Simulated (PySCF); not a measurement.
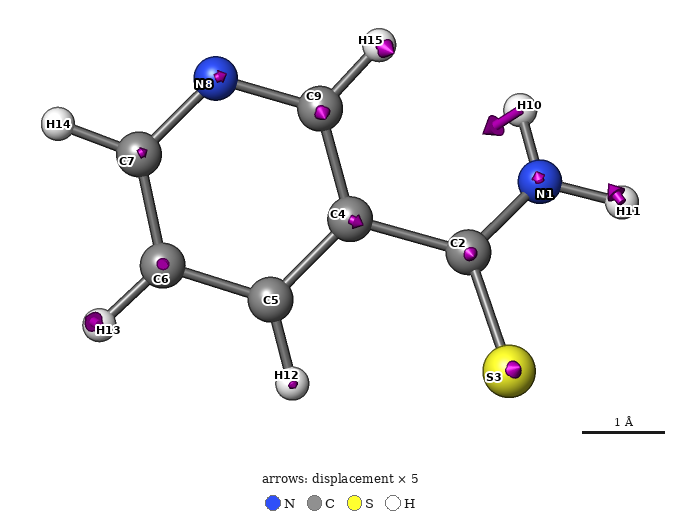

A relaxation of C₆H₆N₂S. The starting structure is drawn; purple arrows show the displacements, 5 times their true length. The two geometries are superimposed by the best rigid fit.

A ball-and-stick model, seen face on.

The start comes from GFN2-xTB. Its atoms were then displaced at random by about 0.01 Å.

Method: PBE0-D3(BJ)/def2-TZVP geometry optimisation, gas phase in PySCF 2.14.0, density-fitted response routines. 

> What happened in the run?

After 7 geometry steps the energy has fallen by 11.9 kJ/mol. The atom that moves furthest after the best rigid fit is H10 (0.13 Å). Largest moves by element: H 0.13 Å, S 0.05 Å, C 0.04 Å, N 0.03 Å. Some distances before and after: N1–H11 1.035 → 1.006 Å, C7–H14 1.059 → 1.086 Å, C5–H12 1.061 → 1.084 Å, C2–C4 1.500 → 1.479 Å. Bond angles that change, for instance: C2–N1–H10 124.8° → 121.6°, C4–C9–N8 121.4° → 124.1°, C5–C4–C9 120.1° → 117.4°.

Timing: the PBE0-D3(BJ)/def2-TZVP geometry optimisation behind this (15 atoms in its input) took 11 min (wall time) on 2 threads of AMD EPYC, with a peak memory of 2.1 GiB. The host was shared, so the time is rough.
